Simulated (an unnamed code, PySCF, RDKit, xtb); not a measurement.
# Which structure has the formula CPS+?, part 2 of 2

Task: start from the formula CPS+ (charge +1), draw up candidate structures, narrow them down in stages, and characterise the one that lies lowest at 298.15 K.

xtb, the unnamed code and PySCF; isolated molecules.

### 13 Frequencies after a tight-binding relaxation (GFN2-xTB)

Input file start.xyz:

```xyz
3
c320t
C      0.000000     0.000000    -0.042077
P      0.000000     0.000000     1.627383
S      0.000000     0.000000    -1.585306
```

The run is started by

```sh
xtb start.xyz --gfn 2 --ohess tight --chrg 1 --uhf 2
```

Log, cut to the lines that bear on the results:

```text
* xtb version 6.7.1
[...]
          :  # basis functions                  24          :
[...]
          :  # electrons                        14          :
[...]
          :  Hamiltonian                  GFN2-xTB          :
[...]
          :  net charge                          1          :
          :  unpaired electrons                  2          :
[...]
   *** convergence criteria satisfied after 13 iterations ***
[...]
   *** GEOMETRY OPTIMIZATION CONVERGED AFTER 6 ITERATIONS ***
[...]
   *** convergence criteria satisfied after 3 iterations ***
[...]
         ::                     SUMMARY                     ::
         :::::::::::::::::::::::::::::::::::::::::::::::::::::
         :: total energy              -7.333292425659 Eh    ::
         :: gradient norm              0.000047155706 Eh/a0 ::
         :: HOMO-LUMO gap              3.038629666005 eV    ::
         ::.................................................::
         :: SCC energy                -7.416676929835 Eh    ::
         :: -> isotropic ES            0.106913394975 Eh    ::
         :: -> anisotropic ES         -0.010812093741 Eh    ::
         :: -> anisotropic XC          0.003498755457 Eh    ::
         :: -> dispersion             -0.001908341078 Eh    ::
         :: repulsion energy           0.083384504176 Eh    ::
         :: add. restraining           0.000000000000 Eh    ::
         :: total charge               1.000000000000 e     ::
         :::::::::::::::::::::::::::::::::::::::::::::::::::::
[...]
         8        1.0000           -0.5935331             -16.1509 (HOMO)
         9                         -0.4818655             -13.1122 (LUMO)
[...]
     #   Z          covCN         q      C6AA      α(0)
     1   6 C        1.905    -0.064    32.855     9.257
     2  15 P        1.006     0.602   158.947    23.432
Molecule has the following symmetry elements: (Cinf) (sigma)
It seems to be the Cinfv point group
     3  16 S        1.053     0.462   121.968    18.678
[...]
molecular dipole:
                 x           y           z       tot (Debye)
 q only:        0.000       0.000       0.449
   full:        0.000       0.000       0.030       0.076
molecular quadrupole (traceless):
[...]
          | TOTAL ENERGY               -7.333292425666 Eh   |
          | TOTAL ENTHALPY             -7.323074276118 Eh   |
          | TOTAL FREE ENERGY          -7.351471637775 Eh   |
          | GRADIENT NORM               0.000047395408 Eh/α |
[...]
```

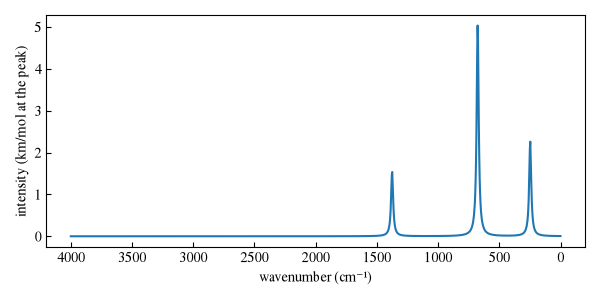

Harmonic infrared spectrum, unscaled, lines broadened by 10 cm⁻¹.

### 14 Electronic excitations (TD-CAM-B3LYP/def2-SVPD)

Input file mol.xyz:

```xyz
3
CPS
C      0.000000     0.000000    -0.042077
P      0.000000     0.000000     1.627383
S      0.000000     0.000000    -1.585306
```

Input file calc.py:

```python
# CPS
from pyscf import gto, dft, tdscf

mol = gto.M(
    atom='mol.xyz',
    basis='def2-svpd',
    max_memory=1860,
    verbose=3,
    spin=2,
    charge=1,
)

myscf = dft.UKS(mol, xc='cam-b3lyp')
myscf = myscf.density_fit(auxbasis='def2-universal-jkfit')
myscf.max_cycle = 100
myscf.grids.level = 2
myscf.kernel()
if not myscf.converged:
    myscf = myscf.newton().run(myscf.mo_coeff, myscf.mo_occ)

e_tot = myscf.e_tot
print('Final energy', e_tot)

td = myscf.TDA()
td.nstates = 5
td.kernel()
td.analyze()
roots = td.e * 27.211386
osc = td.oscillator_strength()
print('state   eV      nm      f')
for i, (w, f) in enumerate(zip(roots, osc), 1):
    print('%3d %9.4f %8.1f %9.5f' % (i, w, 1239.842 / w, f))
```

The run is started by

```sh
OMP_NUM_THREADS=1 python calc.py
```

Log:

```text
WARN: HOMO -0.238932378486779 >= LUMO -0.238932378486781

converged SCF energy = -777.000051662046  <S^2> = 2.0773332  2S+1 = 3.0511199
Final energy -777.0000516620457
Excitation energies (eV)
[3.59662741 3.59662956 3.73266663 3.91228705 3.91228831]

** Excitation energies and oscillator strengths **
state   eV      nm      f
  1    3.5966    344.7   0.00000
  2    3.5966    344.7   0.00000
  3    3.7327    332.2   0.00000
  4    3.9123    316.9   0.00000
  5    3.9123    316.9   0.00000
```

The roots found:

```
excited state  energy (eV)  strength
            1        3.597    0.0000
            2        3.597    0.0000
            3        3.733    0.0000
            4        3.912    0.0000
            5        3.912    0.0000
```

### 15 One electron fewer at the same geometry (PBE0/def2-TZVPD)

Input file input.yaml:

```yaml
crystal:
  periodic: [false, false, false]
  atoms:
    - {symbol: C, position_ang: [0.000000, 0.000000, -0.042077]}
    - {symbol: P, position_ang: [0.000000, 0.000000, 1.627383]}
    - {symbol: S, position_ang: [0.000000, 0.000000, -1.585306]}
basis:
  gaussian:
    orbitals: def2-TZVPD
total_charge: 2
magnetization:
  spin_polarized: true
  initial_magnetization: 1
hamiltonian:
  xc: {name: PBE0}
```

The run is started by

```sh
dft run input.yaml --threads 1 --pin off --max-ram 2610MiB --events-out events.jsonl --progress --plain --runs-dir runs
```

Log:

```text
Warning: RAYON_NUM_THREADS=1 ignored (pool sized by the plan → 1); use --threads N
[... 2 set-up lines as earlier in the session ...]
  parameter a = 0.25
  parameter kappa = 0.804
  parameter beta = 0.06672455060314922
  exchange = (1 - a)*pbe_x(kappa = kappa, mu = beta*pi^2/3) + a*exact_x
  correlation = pbe_c(beta = beta)
781 factors; their error is unknown
mean field evaluation 1: about -21104.6767 eV, gradient 6.8e1 eV
mean field evaluation 2: about -21038.8434 eV, gradient 1.0e2 eV
mean field evaluation 4: about -21119.9311 eV, gradient 3.1e1 eV
mean field evaluation 8: about -21126.2656 eV, gradient 1.5e-1 eV
mean field evaluation 16: about -21126.3270 eV, gradient 7.3e-3 eV
mean field evaluation 32: about -21126.1123 eV, gradient 1.4e0 eV
mean field -21126.32698184 eV, -776.3781966438 hartree, gradient 1.4e-5 eV, S^2 0.785315; 2 other end points of the search recorded, 0 dependent functions left out
reference -21126.32700424 eV, -776.3781974672 hartree; 18, 17 occupied and 108, 109 virtual orbitals, 781 factors
Total energy: -21126.32700424 eV, -776.3781974672 hartree
```

Wall time 18 s (1 thread of Intel Xeon at 2.50GHz (Skylake/Cascade Lake), shared host).

Difference from the parent: 16.59 eV. Only this spin of the product was run; a higher spin can lie lower.

### 16 One electron more at the same geometry (PBE0/def2-TZVPD)

Input file input.yaml:

```yaml
crystal:
  periodic: [false, false, false]
  atoms:
    - symbol: C
      position_ang: [0.000000, 0.000000, -0.042077]
    - symbol: P
      position_ang: [0.000000, 0.000000, 1.627383]
    - symbol: S
      position_ang: [0.000000, 0.000000, -1.585306]
basis:
  gaussian:
    orbitals: def2-TZVPD
total_charge: 0
hamiltonian:
  xc: pbe0
magnetization:
  spin_polarized: true
  initial_magnetization: 1
scf:
  lower_state_search: off
```

The run is started by

```sh
dft run input.yaml --threads 1 --pin off --max-ram 2610MiB --events-out events.jsonl --progress --plain --runs-dir runs
```

Log, cut to the lines that bear on the results:

```text
Warning: RAYON_NUM_THREADS=1 ignored (pool sized by the plan → 1); use --threads N
[... 2 set-up lines as earlier in the session ...]
[...]
781 factors; their error is unknown
[...]
mean field -21151.55109729 eV, -777.3051657892 hartree, gradient 5.7e-6 eV, S^2 0.772961; 0 other end points of the search recorded, 0 dependent functions left out
reference -21151.55112543 eV, -777.3051668234 hartree; 19, 18 occupied and 107, 108 virtual orbitals, 781 factors
Total energy: -21151.55112543 eV, -777.3051668234 hartree
Checks for a lower state left out: stability, starts, cluster_reference, orbital_swaps, neighbouring_geometries, increment
```

Run time: 7.8 s. Hardware: 1 thread of Intel Xeon at 2.50GHz (Skylake/Cascade Lake), shared host.

Parent less the species with the added electron: 8.63 eV.

### 17 The singlet at the same geometry (PBE0/def2-TZVPD)

Input file input.yaml:

```yaml
crystal:
  periodic: [false, false, false]
  atoms:
    - {symbol: C, position_ang: [0.000000, 0.000000, -0.042077]}
    - {symbol: P, position_ang: [0.000000, 0.000000, 1.627383]}
    - {symbol: S, position_ang: [0.000000, 0.000000, -1.585306]}
basis:
  gaussian:
    orbitals: def2-TZVPD
total_charge: 1
hamiltonian:
  xc: pbe0
```

The run is started by

```sh
dft run input.yaml --threads 1 --pin off --max-ram 2610MiB --events-out events.jsonl --progress --plain --runs-dir runs
```

Log, cut to the lines that bear on the results:

```text
Warning: RAYON_NUM_THREADS=1 ignored (pool sized by the plan → 1); use --threads N
[... 7 set-up lines as earlier in the session ...]
781 factors; their error is unknown
mean field evaluation 1: about -21128.4352 eV, gradient 7.4e1 eV
mean field evaluation 2: about -21079.0513 eV, gradient 1.3e2 eV
mean field evaluation 4: about -21138.3320 eV, gradient 3.2e1 eV
mean field evaluation 8: about -21141.7783 eV, gradient 6.0e-2 eV
mean field evaluation 16: about -21141.6823 eV, gradient 7.4e0 eV
mean field -21141.83942582 eV, -776.9482684456 hartree, gradient 5.6e-5 eV, S^2 0.000000; 2 other end points of the search recorded, 0 dependent functions left out
reference -21141.83944909 eV, -776.9482693006 hartree; 18, 18 occupied and 108, 108 virtual orbitals, 781 factors
Total energy: -21141.83944909 eV, -776.9482693006 hartree
```

It took 12 s on 1 thread of Intel Xeon at 2.50GHz (Skylake/Cascade Lake), shared host.

It lies 1.08 eV above the triplet.

### 18 Stability of the SCF solution (PBE0/def2-SVP)

Input file calc.py:

```python
from pyscf import gto, dft

molecule = gto.M(
    atom=[
    ('C', (0.000000, 0.000000, -0.042077)),
    ('P', (0.000000, 0.000000, 1.627383)),
    ('S', (0.000000, 0.000000, -1.585306)),
],
    verbose=3,
    spin=2,
    basis='def2-svp',
    max_memory=1860,
    charge=1,
)

calc0 = dft.UKS(molecule)
calc0.xc = 'pbe0'
calc0 = calc0.density_fit(auxbasis='def2-universal-jkfit')
calc0.max_cycle = 100
calc0.grids.level = 3
calc0.kernel()
if not calc0.converged:
    calc0 = calc0.newton().run(calc0.mo_coeff, calc0.mo_occ)

e_tot = calc0.e_tot
print('Final energy', e_tot)
mo_i, mo_e, stable_i, stable_e = calc0.stability(internal=True, external=True, return_status=True)
print('stable: internal', stable_i, 'external', stable_e)
```

The run is started by

```sh
OMP_NUM_THREADS=1 python calc.py
```

Log:

```text
WARN: HOMO -0.238358856093413 >= LUMO -0.238358856093416

converged SCF energy = -776.688929656751  <S^2> = 2.0581314  2S+1 = 3.0385071
Final energy -776.688929656751
<class 'pyscf.df.df_jk.DFUKS'> wavefunction is stable in the internal stability analysis
<class 'pyscf.df.df_jk.DFUKS'> wavefunction is stable in the real -> complex stability analysis
<class 'pyscf.df.df_jk.DFUKS'> wavefunction has an UHF/UKS -> GHF/GKS instability
stable: internal True external False
```

The stability test raises a flag; for an open shell a flag towards a general spinor solution can be the free rotation of the spin.

### 19 Outcome

What follows sums up all 2 parts.

```
                                                        quantity                                                                  value
                                          lowest structure found                                              [P][C][S] ‡, triplet, C∞v
                                                   next finalist                        [P][C][S] ‡, singlet, 18.6 kcal/mol higher in G
                       share at equilibrium, among the finalists                                                                100.0 %
                                                          funnel  4 starts, 2 minima at GFN2-xTB, 4 screening runs, 3 relaxed, 3 ranked
harmonic wavenumbers, lowest and highest (B3LYP-D3(BJ)/def2-SVP)                                                      289 and 1289 cm⁻¹
                             rotational constants, same geometry                                                            0.1037 cm⁻¹
            HOMO energy (highest over α and β) (PBE0/def2-TZVPD)                                                              -14.20 eV
             LUMO energy (lowest over α and β) (PBE0/def2-TZVPD)                                                              -10.74 eV
                      lowest excitation (TD-CAM-B3LYP/def2-SVPD)                                                    3.60 eV (f = 0.000)
    vertical ionisation energy (to the doublet ion of charge +2)                                                               16.59 eV
                  vertical recombination energy (electron added)                                                                8.63 eV
                                   vertical singlet less triplet                                                               +1.08 eV
```

`[P][C][S]` ‡ comes out lowest. Among the finalists first place is clear (18.6 kcal/mol); structures outside the list aren't covered. r2SCAN-D4/def2-SVP, B3LYP-D3(BJ)/def2-SVP, HF/def2-TZVPP and MP2/def2-TZVPP already put its bonding pattern lowest among the structures in one piece. A large T1 diagnostic among the finalists warns that one reference determinant may not suffice. It concerns: the winner; the finalist [P][C][S] ‡ (singlet); the finalist [C]1[P][S]1 ‡ (singlet). The closed-shell singlet of the same pattern is poorly described by one determinant, so the gap to it is too large. The stability test raises a flag; for an open shell a flag towards a general spinor solution can be the free rotation of the spin. The search is not exhaustive (a finite list of starts, one conformer a finalist), so a lower isomer can't be ruled out.

‡ marks the bonded skeleton alone, with all bonds drawn single: no Lewis structure was assigned that passes a check against the bond lengths.
